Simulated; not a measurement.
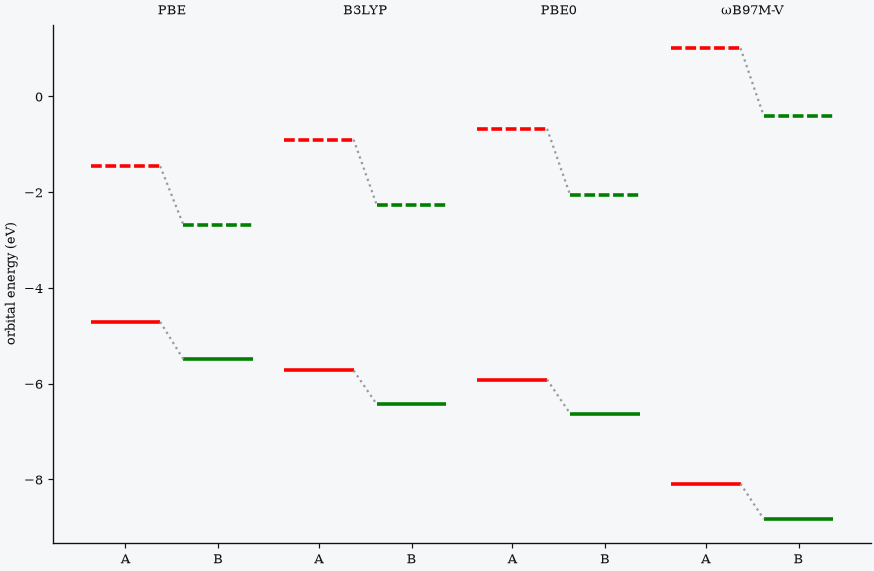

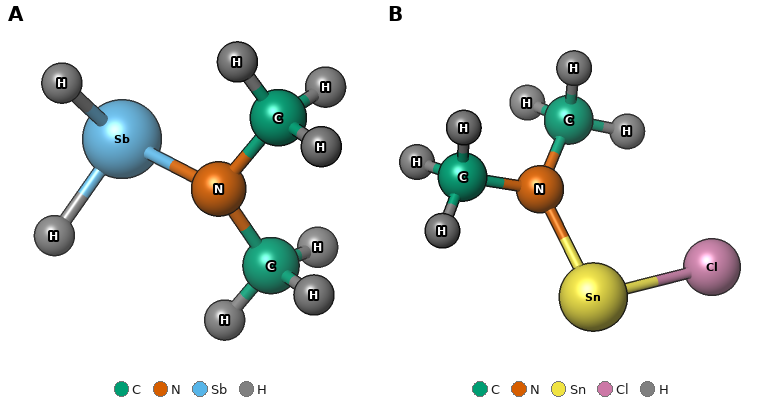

One change: A, C₂H₈NSb (SMILES C[N](C)[SbH2]), becomes B, C₂H₆ClNSn (SMILES C[N](C)[Sn][Cl]). SbH₂ on N is replaced by SnCl (bound through Sn). HOMO (solid) and LUMO (dashed) computed in def2-TZVPP at PBE0-D4/def2-TZVP geometries, both minima by their frequencies, gas phase. Empty levels above zero depend strongly on the basis.

What does the change do to HOMO and LUMO?

PBE: the HOMO falls by 0.78 eV, the LUMO falls by 1.23 eV, and the separation goes from 3.25 to 2.81 eV. B3LYP: the HOMO falls by 0.71 eV, the LUMO falls by 1.37 eV, and the separation goes from 4.82 to 4.16 eV. PBE0: the HOMO falls by 0.72 eV, the LUMO falls by 1.39 eV, and the separation goes from 5.24 to 4.56 eV. ωB97M-V: the HOMO falls by 0.74 eV, the LUMO falls by 1.41 eV, and the separation goes from 9.10 to 8.42 eV.

Do the functionals agree on the effect?

They agree on the direction for both levels; the HOMO shift lies between −0.78 and −0.71 eV and the LUMO shift between −1.41 and −1.23 eV, while the separations themselves differ by up to 5.8 eV between functionals.

Known limits of this run: core potentials past krypton; spin-orbit coupling is left out, and with Sn and Sb it can shift these values; one conformer of each flexible molecule.
